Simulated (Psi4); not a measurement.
# CH5Al (SMILES [CH3][AlH2]) at B3LYP/def2-TZVP

Aim: the energy change on altering one bond length of CH5Al at B3LYP/def2-TZVP, from 2 runs. 

The calculation is run with Psi4 1.11.

### 1 The system as given

CH5Al has 7 atoms, charge 0, and is taken as a singlet. As SMILES, `[CH3][AlH2]`. The shape is that of a PBE0-D4/def2-TZVP optimisation.

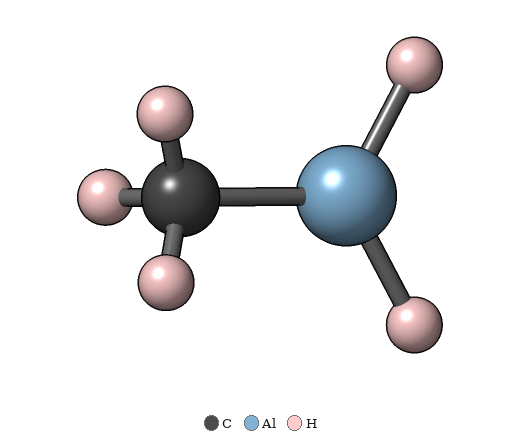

Viewed from a chosen angle; carbon dark grey, aluminium light blue, hydrogen pink.

### 2 Energy and forces at B3LYP/def2-TZVP

Input file calc.py:

```python
import psi4

psi4.set_memory(1600000000)
psi4.set_num_threads(1)
psi4.core.set_output_file('ch5al.out', False)

mol = psi4.geometry("""
0 1
C     -0.448500    -0.695600    -0.355500
Al     0.562900     0.778300     0.424700
H     -1.063100    -1.219600     0.380800
H     -1.134400    -0.306400    -1.118200
H      0.193400    -1.425500    -0.855600
H      0.016000     1.549300     1.703400
H      1.934800     1.251600    -0.225400
symmetry c1
no_reorient
no_com
""")

psi4.set_options({
    'basis': 'def2-TZVP',
    'reference': 'rks',
    'puream': True,
    'e_convergence': 1e-09,
    'd_convergence': 1e-08,
    'scf_type': 'pk',
    'dft_radial_points': 99,
    'dft_spherical_points': 590,
})

E = psi4.gradient('B3LYP')
print('gradient / Eh bohr^-1')
print(E.np.round(6))
for k, v in sorted(psi4.core.scalar_variables().items()):
    print(f'{k:45s} {v:18.10f}')
```

Command:

```bash
python calc.py
```

ch5al.out:

```text
gradient() will perform analytic gradient computation.

   => Loading Basis Set <=

    Name: DEF2-TZVP
    Role: ORBITAL
    Keyword: BASIS

         ---------------------------------------------------------
                                   SCF
                              RKS Reference
                        1 Threads,   1525 MiB Core
         ---------------------------------------------------------

  ==> Geometry <==

    Molecular point group: c1
    Full point group: C1

    Geometry (in Angstrom), charge = 0, multiplicity = 1:

       Center              X                  Y                   Z               Mass
    ------------   -----------------  -----------------  -----------------  -----------------
         C           -0.448500000000    -0.695600000000    -0.355500000000    12.000000000000
         AL           0.562900000000     0.778300000000     0.424700000000    26.981538530000
         H           -1.063100000000    -1.219600000000     0.380800000000     1.007825032230
         H           -1.134400000000    -0.306400000000    -1.118200000000     1.007825032230
         H            0.193400000000    -1.425500000000    -0.855600000000     1.007825032230
         H            0.016000000000     1.549300000000     1.703400000000     1.007825032230
         H            1.934800000000     1.251600000000    -0.225400000000     1.007825032230

  Running in c1 symmetry.

  Rotational constants: A =      2.43454  B =      0.31726  C =      0.29603 [cm^-1]
  Rotational constants: A =  72985.53045  B =   9511.10877  C =   8874.88297 [MHz]
  Nuclear repulsion =   50.618451726653156

  Charge       = 0
  Multiplicity = 1
  Electrons    = 24
  Nalpha       = 12
  Nbeta        = 12

  ==> Algorithm <==

  SCF Algorithm Type is PK.
  DIIS enabled.
  MOM disabled.
  Fractional occupation disabled.
  Guess Type is SAD.
  Energy threshold   = 1.00e-09
  Density threshold  = 1.00e-08
  Integral threshold = 1.00e-12

  ==> Primary Basis <==

  Basis Set: DEF2-TZVP
    Blend: DEF2-TZVP
    Number of shells: 44
    Number of basis functions: 98
    Number of Cartesian functions: 108
    Spherical Harmonics?: true
    Max angular momentum: 3

  ==> DFT Potential <==

   => LibXC <=

    Version 7.1.2

   => Composite Functional: B3LYP <=

    B3LYP Hyb-GGA Exchange-Correlation Functional

    Deriv               =              1
    GGA                 =           TRUE
    Meta                =          FALSE

    Exchange Hybrid     =           TRUE
    MP2 Hybrid          =          FALSE

   => Exchange Functionals <=

    0.0800   Slater exchange
    0.7200         Becke 88

   => Exact (HF) Exchange <=

    0.2000               HF

   => Correlation Functionals <=

    0.1900   Vosko, Wilk & Nusair (VWN5_RPA)
    0.8100   Lee, Yang & Parr

   => LibXC Density Thresholds  <==

    XC_HYB_GGA_XC_B3LYP:  1.00E-15

   => Molecular Quadrature <=

    Radial Scheme          =       TREUTLER
    Pruning Scheme         =           NONE
    Nuclear Scheme         =       TREUTLER

    Blocking Scheme        =         OCTREE
    BS radius alpha        =              1
    Pruning alpha          =              1
    Radial Points          =             99
    Spherical Points       =            590
    Total Points           =         390614
    Total Blocks           =           2810
    Max Points             =            256
    Max Functions          =             97
    Weights Tolerance      =       1.00E-15

  ==> Integral Setup <==

  Using in-core PK algorithm.
   Calculation information:
      Number of atoms:                   7
      Number of AO shells:              44
      Number of primitives:             77
      Number of atomic orbitals:       108
      Number of basis functions:        98

      Integral cutoff                 1.00e-12
      Number of threads:                 1

  Performing in-core PK
  Using 23537052 doubles for integral storage.
  We computed 467912 shell quartets total.
  Whereas there are 490545 unique shell quartets.

  ==> DiskJK: Disk-Based J/K Matrices <==

    J tasked:                  Yes
    K tasked:                  Yes
    wK tasked:                  No
    Memory [MiB]:              703
    Schwarz Cutoff:          1E-12

  Cached 33.3% of DFT collocation blocks in 0.306 [GiB].

  Minimum eigenvalue in the overlap matrix is 1.6746888720E-03.
  Reciprocal condition number of the overlap matrix is 2.4048156946E-04.
    Using symmetric orthogonalization.

  ==> Pre-Iterations <==

  SCF Guess: Superposition of Atomic Densities via on-the-fly atomic UHF (no occupation information).

   -------------------------
    Irrep   Nso     Nmo
   -------------------------
     A         98      98
   -------------------------
    Total      98      98
   -------------------------

  ==> Iterations <==

                        Total Energy        Delta E     RMS |[F,P]|

   @RKS iter SAD:  -282.92526860350057   -2.82925e+02   0.00000e+00
   @RKS iter   1:  -283.23893466967570   -3.13666e-01   8.57819e-03 ADIIS/DIIS
   @RKS iter   2:  -282.98881978916478    2.50115e-01   9.68062e-03 ADIIS/DIIS
   @RKS iter   3:  -283.57276387376999   -5.83944e-01   9.79919e-04 ADIIS/DIIS
   @RKS iter   4:  -283.57853021044616   -5.76634e-03   1.77249e-04 ADIIS/DIIS
   @RKS iter   5:  -283.57861892470640   -8.87143e-05   2.70751e-05 DIIS
   @RKS iter   6:  -283.57862092207131   -1.99736e-06   5.62581e-06 DIIS
   @RKS iter   7:  -283.57862109235322   -1.70282e-07   6.76952e-07 DIIS
   @RKS iter   8:  -283.57862109511228   -2.75907e-09   1.47862e-07 DIIS
   @RKS iter   9:  -283.57862109526229   -1.50010e-10   9.82962e-09 DIIS
  Energy and wave function converged.

  ==> Post-Iterations <==

   Electrons on quadrature grid:
      Ntotal   =   24.0000002286 ; deviation = 2.286e-07

    Orbital Energies [Eh]
    ---------------------

    Doubly Occupied:

       1A    -56.010106     2A    -10.145220     3A     -4.120314
       4A     -2.678827     5A     -2.669835     6A     -2.669132
       7A     -0.681934     8A     -0.404995     9A     -0.399600
      10A     -0.397342    11A     -0.296525    12A     -0.289262

    Virtual:

      13A     -0.055912    14A      0.012132    15A      0.047450
      16A      0.081711    17A      0.093718    18A      0.097428
      19A      0.108199    20A      0.143223    21A      0.150103
      22A      0.185974    23A      0.193845    24A      0.202248
      25A      0.225610    26A      0.237986    27A      0.260920
      28A      0.264667    29A      0.316302    30A      0.330949
      31A      0.366040    32A      0.415816    33A      0.457307
      34A      0.461431    35A      0.494559    36A      0.495680
      37A      0.613990    38A      0.660874    39A      0.676153
      40A      0.720925    41A      0.721131    42A      0.756556
      43A      0.774656    44A      0.782470    45A      0.805395
      46A      0.830445    47A      0.885836    48A      0.897708
      49A      0.981033    50A      0.981714    51A      1.046118
      52A      1.115805    53A      1.120220    54A      1.145206
      55A      1.488093    56A      1.536562    57A      1.551605
      58A      1.561100    59A      1.722698    60A      1.738482
      61A      1.822212    62A      1.841210    63A      1.859212
      64A      1.889707    65A      1.992660    66A      2.016450
      67A      2.048872    68A      2.078877    69A      2.129560
      70A      2.139586    71A      2.208975    72A      2.260068
      73A      2.356568    74A      2.372281    75A      2.420448
      76A      2.473343    77A      2.574970    78A      2.598999
      79A      2.685274    80A      2.774042    81A      2.868412
      82A      3.126547    83A      3.137542    84A      3.161332
      85A      3.254644    86A      3.285422    87A      3.330853
      88A      3.523757    89A      3.555191    90A      3.558869
      91A      4.219521    92A      4.240697    93A      4.336842
      94A      7.608997    95A      9.163969    96A      9.255933
      97A      9.464376    98A     22.137966

    Final Occupation by Irrep:
              A
    DOCC [    12 ]
    NA   [    12 ]
    NB   [    12 ]

  @RKS Final Energy:  -283.57862109526229

   => Energetics <=

    Nuclear Repulsion Energy =             50.6184517266531557
    One-Electron Energy =                -491.8811079092812406
    Two-Electron Energy =                 178.6421679365404600
    DFT Exchange-Correlation Energy =     -20.9581328491746604
    Empirical Dispersion Energy =           0.0000000000000000
    VV10 Nonlocal Energy =                  0.0000000000000000
    Total Energy =                       -283.5786210952622355

Computation Completed

Properties will be evaluated at   0.000000,   0.000000,   0.000000 [a0]

Properties computed using the SCF density matrix

 Multipole Moments:

 ------------------------------------------------------------------------------------
     Multipole            Electronic (a.u.)      Nuclear  (a.u.)        Total (a.u.)
 ------------------------------------------------------------------------------------

 L = 1.  Multiply by 2.5417464519 to convert [e a0] to [Debye]
 Dipole X            :         -8.7889513            8.6424735           -0.1464779
 Dipole Y            :        -11.1693964           10.9485063           -0.2208901
 Dipole Z            :         -6.2969631            6.1852626           -0.1117005
 Magnitude           :                                                    0.2876199

 ------------------------------------------------------------------------------------

	total time  =         16 seconds =       0.27 minutes

         ------------------------------------------------------------
                                   SCF GRAD
         ------------------------------------------------------------

  ==> Geometry <==

    Molecular point group: c1
    Full point group: C1

    Geometry (in Angstrom), charge = 0, multiplicity = 1:

       Center              X                  Y                   Z               Mass
    ------------   -----------------  -----------------  -----------------  -----------------
         C           -0.448500000000    -0.695600000000    -0.355500000000    12.000000000000
         AL           0.562900000000     0.778300000000     0.424700000000    26.981538530000
         H           -1.063100000000    -1.219600000000     0.380800000000     1.007825032230
         H           -1.134400000000    -0.306400000000    -1.118200000000     1.007825032230
         H            0.193400000000    -1.425500000000    -0.855600000000     1.007825032230
         H            0.016000000000     1.549300000000     1.703400000000     1.007825032230
         H            1.934800000000     1.251600000000    -0.225400000000     1.007825032230

  Nuclear repulsion =   50.618451726653156

  ==> Basis Set <==

  Basis Set: DEF2-TZVP
    Blend: DEF2-TZVP
    Number of shells: 44
    Number of basis functions: 98
    Number of Cartesian functions: 108
    Spherical Harmonics?: true
    Max angular momentum: 3

  ==> DirectJKGrad: Integral-Direct SCF Gradients <==

    Gradient:                    1
    J tasked:                  Yes
    K tasked:                  Yes
    wK tasked:                  No
    Integrals threads:           1
    Schwarz Cutoff:          1E-12

  ==> DFT Potential <==

   => LibXC <=

    Version 7.1.2

   => Composite Functional: B3LYP <=

    B3LYP Hyb-GGA Exchange-Correlation Functional

    Deriv               =              1
    GGA                 =           TRUE
    Meta                =          FALSE

    Exchange Hybrid     =           TRUE
    MP2 Hybrid          =          FALSE

   => Exchange Functionals <=

    0.0800   Slater exchange
    0.7200         Becke 88

   => Exact (HF) Exchange <=

    0.2000               HF

   => Correlation Functionals <=

    0.1900   Vosko, Wilk & Nusair (VWN5_RPA)
    0.8100   Lee, Yang & Parr

   => LibXC Density Thresholds  <==

    XC_HYB_GGA_XC_B3LYP:  1.00E-15

   => Molecular Quadrature <=

    Radial Scheme          =       TREUTLER
    Pruning Scheme         =           NONE
    Nuclear Scheme         =       TREUTLER

    Blocking Scheme        =         OCTREE
    BS radius alpha        =              1
    Pruning alpha          =              1
    Radial Points          =             99
    Spherical Points       =            590
    Total Points           =         390614
    Total Blocks           =           2810
    Max Points             =            256
    Max Functions          =             97
    Weights Tolerance      =       1.00E-15

  -Total Gradient:
     Atom            X                  Y                   Z
    ------   -----------------  -----------------  -----------------
       1        0.000751539908     0.001200890589     0.000633591165
       2       -0.001460362959    -0.002204554488    -0.001109547890
       3       -0.000163219301    -0.000021121479     0.000302200687
       4       -0.000087648622     0.000186013487    -0.000115038479
       5        0.000335850091    -0.000135872050    -0.000172102366
       6       -0.000521287094     0.000613887971     0.001065264752
       7        0.001145236185     0.000360648249    -0.000604289052

	total time  =          6 seconds =       0.10 minutes
```

On the terminal:

```text
gradient / Eh bohr^-1
[[ 7.520e-04  1.201e-03  6.340e-04]
 [-1.460e-03 -2.205e-03 -1.110e-03]
 [-1.630e-04 -2.100e-05  3.020e-04]
 [-8.800e-05  1.860e-04 -1.150e-04]
 [ 3.360e-04 -1.360e-04 -1.720e-04]
 [-5.210e-04  6.140e-04  1.065e-03]
 [ 1.145e-03  3.610e-04 -6.040e-04]]
CURRENT ENERGY                                   -283.5786210953
CURRENT REFERENCE ENERGY                         -283.5786210953
DD SOLVATION ENERGY                                 0.0000000000
DFT FUNCTIONAL TOTAL ENERGY                      -283.5786210953
DFT TOTAL ENERGY                                 -283.5786210953
DFT VV10 ENERGY                                     0.0000000000
DFT XC ENERGY                                     -20.9581328492
GRID ELECTRONS ALPHA                               12.0000001143
GRID ELECTRONS BETA                                12.0000001143
GRID ELECTRONS TOTAL                               24.0000002286
NUCLEAR REPULSION ENERGY                           50.6184517267
ONE-ELECTRON ENERGY                              -491.8811079093
PCM POLARIZATION ENERGY                             0.0000000000
PE ENERGY                                           0.0000000000
SCF ITERATION ENERGY                             -283.5786210953
SCF ITERATIONS                                      9.0000000000
SCF TOTAL ENERGY                                 -283.5786210953
TWO-ELECTRON ENERGY                               178.6421679365
XC GRID RADIAL POINTS                              99.0000000000
XC GRID SPHERICAL POINTS                          590.0000000000
XC GRID TOTAL POINTS                           390614.0000000000
```

Run time: 23 s. Hardware: 1 thread of Intel Xeon Platinum 8488C (Sapphire Rapids), shared host; peak memory 0.73 GiB.

(Continued in part 2 of 2.)
